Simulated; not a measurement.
# Mo$_{3}$N$_{4}$: single-point calculation

Mo$_{3}$N$_{4}$ (Pm-3m, 7 atoms in the cell), computed with DFT PBEsol, scalar-relativistic, plane waves, PAW, no spin polarisation.

It belongs to a series of runs on one base structure; here: states by energy: transport at constant relaxation time. Figures and captions count atoms from 1; the log counts them from 0 in places.

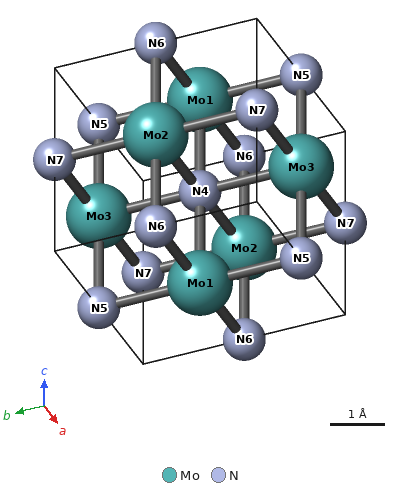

The input geometry (ball-and-stick view of the cell of the calculation, seen at an oblique angle; atoms are numbered from 1 in the order of the input). An atom can appear more than once, as a periodic image.

## Input
```yaml
crystal:
  lattice:
    - [4.165714595, 0.0, 0.0]
    - [0.0, 4.165714595, 0.0]
    - [0.0, 0.0, 4.165714595]
  atoms:
    - { symbol: Mo, position: [0.5, 0.5, 0.0] }
    - { symbol: Mo, position: [0.0, 0.5, 0.5] }
    - { symbol: Mo, position: [0.5, 0.0, 0.5] }
    - { symbol: "N", position: [0.5, 0.5, 0.5] }
    - { symbol: "N", position: [0.5, 0.0, 0.0] }
    - { symbol: "N", position: [0.0, 0.5, 0.0] }
    - { symbol: "N", position: [0.0, 0.0, 0.5] }
basis:
  ecutwfc: 420
kpoints:
  mp_grid: { grid: [8, 8, 8] }
hamiltonian:
  xc: pbesol
scf:
  occupations: { method: fermi_dirac, width: 0.15 }
output:
  eigenvalues: true
  states_by_energy: {}
checkpoint:
  read: start.run
  write: ck
  compress: false
  write_wavefunctions: false
  write_every: 100000
```

Hardware: 2 threads of Oxide Virtual Turin-like (Zen 5), 32 GiB of memory available, shared host.

Launch command:
```bash
dft run input.yaml --threads 2 --pin off --max-ram 6144MiB --backend cpu --events-out ev --progress --plain --runs-dir out
```

## Output
```
Warning: checkpoint.read: basis.xc_grid differs: saved 2, current 1 (points along each axis for each point of the dense box; where the key is left out runs that use forces, runs that use the stress, dielectric runs by a finite field, finite-displacement phonons, runs of phonons.displacement_patterns under a GGA or a meta-GGA, phonons by method: dfpt, dielectric runs by the response, runs on support functions, runs on PAW files under a meta-GGA or a hybrid on one, runs at kind: all_electron or under a hybrid on a GGA, runs under a text's formulas of a gradient, and runs on PAW files that evaluate rPW86 or Becke's exchange or LYP's correlation can take a finer level, which can go by the root key accuracy; a number is taken as typed: the saved number, typed, holds this deck to the state's level, where the deck is accepted there); the SCF iterates at this deck's level from the saved density; a trajectory continued from that state goes on on another energy surface; basis.xc_grid: 2, typed and accepted, keeps it on the saved one
band count auto-derived: 39 (N_el = 62.0; filled up to band 31; 38 by the electrons, moments and atoms)
Engine: dft, x86_64-unknown-linux-gnu
Pseudopotentials: kind: paw
Pseudopotential: Mo, paw, valence charge 14, recommended cutoff 420 eV (normal), Mo.paw
Pseudopotential: N, paw, valence charge 5, recommended cutoff 420 eV (normal), N.paw
Functional definition: PBEsol
  exchange = pbesol_x
  correlation = pbesol_c
Crystal: 7 atoms, lattice volume = 72.288 Å³
Basis set: ecut = 420 eV, 1365 PW (Γ)
Bands: 39, of which v1, the nominal top of the filled ones, is band 31 counted from 1 (30 counted from 0)
Symmetry: 48 space group operations
Space group: Pm-3m (ITA 221), of the structure as read, at distance tolerance 4.2e-5 Å
k-points: 35 of 512
Non-local potential: Mo, projectors of the file, l = 0: 3, l = 1: 2, l = 2: 2, l = 3: 1
Non-local potential: N, projectors of the file, l = 0: 2, l = 1: 2, l = 2: 1
PAW form: soft (Blöchl's): semilocal exchange-correlation on the pseudo side does not see the compensation charge
PAW frozen core: Mo, regenerated for the run's functional, and the local potential with it (the file was generated under x = pbe(κ = 0.804, μ = 0.2195149727645171), c = pbe(β = 0.06672455060314922))
PAW frozen core: N, regenerated for the run's functional, and the local potential with it (the file was generated under x = pbe(κ = 0.804, μ = 0.2195149727645171), c = pbe(β = 0.06672455060314922))
PAW one-centre angular grid: Mo, 590 points (default); XC on 64 Gauss nodes
PAW one-centre angular grid: N, 110 points (default); XC on 64 Gauss nodes
Initial density: read from a saved state, or passed on in memory by an earlier SCF of this step, an earlier step, the calling program or the single point that the run made first
Initial wavefunctions: pseudopotential atomic-orbital guess
Functional: x = pbesol(κ = 0.804, μ = 0.12345679012345678), c = pbesol(β = 0.046)
iter 1 solved again at ethr=9.35e-8 eV; its pass at ethr=3.10e-3 eV (dr2=5.80e-5 eV) is discarded
SCF iter   1: F=—  HF=-16208.622801 eV  |F-HF|=—  |Δ(HF+E_count)|=         —  Δρ=6.25e-6  dr2=1.76e-8  ethr=9.35e-8  ⟨swp⟩=4.0  Hψ=9710  notcnv=0
eigensolver tolerance schedule: the retry pair's looser diagonalisation over-reported the residual by 3301.72 of it (diagonalisation noise at 0.11 of the residual, at the tolerance the schedule requests for it); recorded, not acted on — ethr = c·dr2/N_el stays at c = 1.0e-1
preconditioner: auto → LDOS  [metal: Δε(μ)=0.014 eV  Ē_g=8.796 eV  σ=0.150 eV  W_gap=0.02  n_scr=26 (ndim 8)  ℏωp=26.9 eV  f_vac=0.018  D(μ)=3.75/eV (n_scr^D=32)  β→1.0]
SCF iter   2: F=-16208.622801 eV  HF=-16208.622801 eV  |F-HF|=3.40e-9  |Δ(HF+E_count)|=   1.21e-8  Δρ=2.65e-6  dr2=4.12e-9  ethr=2.83e-11  ⟨swp⟩=6.7  Hψ=4521  notcnv=0
SCF 1 converged in 2 iterations: F = -16208.622801 eV  dr2 = 4.12e-9
  greatest PAW one-centre occupation: 0.999 electrons in one spin orbital (limit 2), on the Mo atom at site 2 (counted from 0), in its partial waves of l = 0
NSCF: frozen V_eff on 8 k-points
SCF converged after 2 iterations
Free energy (F): -16208.622801 eV
Harris-Foulkes:  -16208.622801 eV  (|F-HF|=3.40e-9)
Internal energy: -16208.350797 eV  (E = F + TS)
E sigma→0 (E₀):  -16208.486799 eV
Entropy (-TS):   -0.272004 eV (-38.858 meV/atom)
Fermi energy:    17.869322 eV
--- Per-component energies (eV) ---
  E_band       = -190.422036
  E_kinetic    = 1847.510061
  E_local      = -3476.031086  (includes V_loc(G=0)·N_el)
  E_nonlocal   = 613.358478
  E_hartree    = 1162.098904
  E_xc         = -786.077808
  E_vxc        = -990.640594  (∫ρ·V_xc dr)
  E_paw        = -9919.015266  (= ΣΔE_a)
  E_vpaw       = -508.816754  (= ΣTr[D̂ρ^β])
  E_aug_tail   = 0.000602  (compensation charges beyond the density's cutoff)
  E_ewald      = -5650.934974
  E_core_change = 0.740293  (= ΣΔE_core)
  E_smearing   = -0.272004  (= −TS)
  E_closure    = -0.000000  (closes the sum)
  Σ components = -16208.622801   (vs F -16208.622801, Δ=0.00e0)
--- Band table (eV; the first three rows and the last of 35) ---
  k-point 0: bands = ["-44.5099", "-44.3525", "-44.3525", "-19.0298", "-19.0298", "-19.0298", "-18.4643", "-18.4643", "-18.4643", "-18.3232", "-18.3232", "-18.3232", "-0.4770", "1.4651", "2.4390", "2.4390", "12.2266", "12.2266", "12.2266", "12.8778", "12.8778", "12.8778", "14.2998", "14.2998", "14.2998", "15.1501", "15.1501", "15.1501", "16.3235", "16.3235", "16.3235", "17.0116", "17.0116", "17.0116", "17.3714", "17.3714", "18.7905", "19.8892", "19.8892"]
  k-point 1: bands = ["-44.5047", "-44.3578", "-44.3524", "-19.0169", "-19.0169", "-19.0110", "-18.4687", "-18.4687", "-18.4683", "-18.3534", "-18.3325", "-18.3325", "-0.3659", "1.5617", "2.4501", "2.5524", "11.8237", "12.1273", "12.1273", "12.6854", "12.6854", "12.9205", "13.5418", "14.3763", "14.5850", "14.5850", "15.2670", "15.2670", "15.8195", "15.8195", "15.8301", "16.9151", "17.4359", "17.6592", "17.6592", "18.4604", "19.2342", "19.8506", "19.8506"]
  k-point 2: bands = ["-44.4899", "-44.3726", "-44.3523", "-18.9830", "-18.9830", "-18.9569", "-18.4837", "-18.4837", "-18.4777", "-18.4348", "-18.3533", "-18.3533", "-0.0806", "1.8016", "2.4872", "2.8473", "10.8903", "11.9018", "11.9018", "12.2280", "12.4173", "12.4173", "13.0207", "13.0308", "14.7332", "14.7332", "15.2794", "15.2794", "15.3959", "15.9750", "15.9750", "16.6787", "17.5170", "18.5446", "18.5446", "19.6656", "19.6656", "19.6826", "19.8596"]
  k-point 34: bands = ["-44.4041", "-44.4041", "-44.4041", "-19.5070", "-18.8712", "-18.8712", "-18.8712", "-18.4538", "-18.4538", "-18.2016", "-18.2016", "-18.2016", "2.1597", "3.9812", "3.9812", "3.9812", "8.3226", "8.3226", "8.3226", "9.8164", "10.6508", "10.6508", "10.6508", "10.9614", "10.9614", "10.9614", "15.4476", "15.4476", "18.6339", "18.6339", "18.6339", "19.5297", "19.5297", "19.5297", "20.2513", "20.2513", "20.5640", "24.3101", "24.6073"]
```

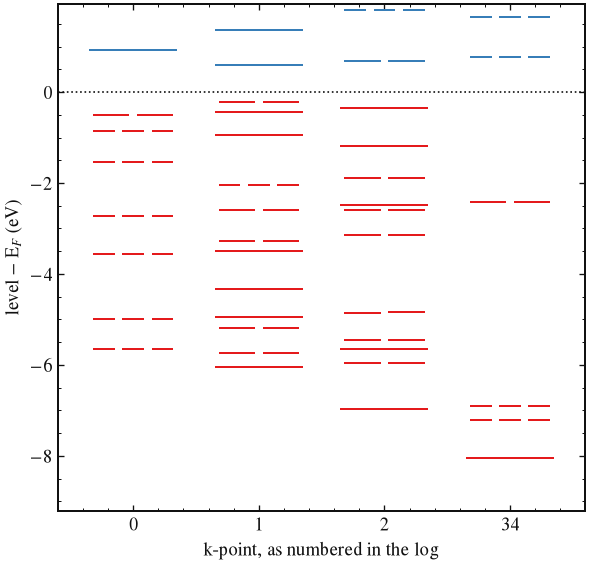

Kohn–Sham levels near the Fermi level (dotted) at the few k-points that the log prints; levels within 0.02 eV of each other stand side by side. The system is metallic on the full mesh.

## Key numbers

```tsv
quantity	value
outcome	converged
space group (tolerance 0.01 Å)	Pm-3m (221)
electrons treated	62
free energy	−16208.6228 eV
Fermi energy	17.869 eV
gap on the k-point mesh	none (metallic)
wall time	1.8 min (CPU time 3.1 min)
peak memory	0.95 GiB
```

Results for this metal are sensitive to the k-point mesh.
